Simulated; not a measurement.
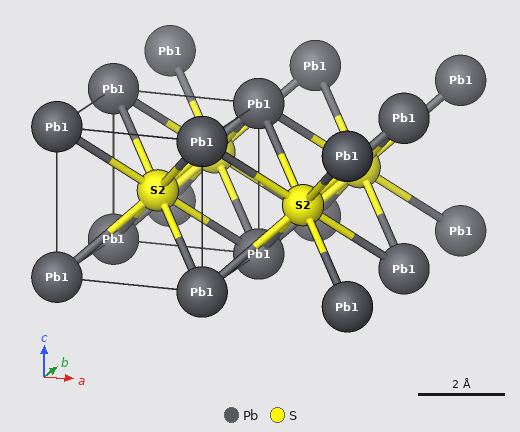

Starting structure of solid PbS (built on the caesium chloride_221 type) (coarse preliminary run). A ball-and-stick model of the cell of the calculation, repeated 2 × 2 × 1 with one cell outlined, seen slightly off an axis.

Case: caesium chloride type (Pm-3m, No. 221).

The calculation used DFT PBE, scalar-relativistic, plane waves, PAW.

Input
```yaml
crystal:
  lattice:
    - [3.6382348641, 0.0, 0.0]
    - [0.0, 3.6382348641, 0.0]
    - [0.0, 0.0, 3.6382348641]
  atoms:
    - { symbol: Pb, position: [0.0, 0.0, 0.0] }
    - { symbol: S, position: [0.5, 0.5, 0.5] }
basis:
  ecutwfc: 420
kpoints:
  mp_grid: { grid: [6, 6, 6] }
hamiltonian:
  xc: pbe
scf:
  occupations: { method: gaussian, width: 0.1 }
  lower_state_search: "off"
output:
  forces: true
  stress: true
  eigenvalues: true
relax:
  adjacent_minimum: "off"
  f_tol: 0.04
  max_steps: 70
  cell: { stress_tol: 0.4 }
```

Launched with:
```bash
dft run input.yaml --threads 1 --pin off --max-ram 2560MiB --backend cpu --events-out ev --progress --plain --runs-dir out
```

What does the optimiser find from here?

Answer. The energy falls by 0.7 meV per atom in 1 accepted move (2 points after the start). All forces vanish by symmetry, so only the cell relaxes. Pressure: 0.80 GPa at the start and −0.27 GPa at the end. The SCF was repeated once at an unchanged geometry on a basis and grid sized afresh for the cell, which shifted the energy by less than 0.05 meV per atom at most. The atoms keep their places relative to the cell (all moves are under 0.005 Å). The volume changes by +1.8 %, with a = b = c 3.638 → 3.660 Å (+0.6 %). Some distances before and after: Pb1–S2 3.151 → 3.170 Å. The space group stays Pm-3m (No. 221).

Final geometry:

```
Pb S
1.0
     3.66027    0.00000    0.00000
     0.00000    3.66027    0.00000
     0.00000    0.00000    3.66027
Pb S
1 1
Direct
  0.00000 0.00000 0.00000
  0.50000 0.50000 0.50000
```

Timing: the PBE cell relaxation behind this (2 atoms in its input) took 3.3 s on one thread of Arm Neoverse V2, with a peak memory of 0.29 GiB. The host was shared, and the program was a development build.
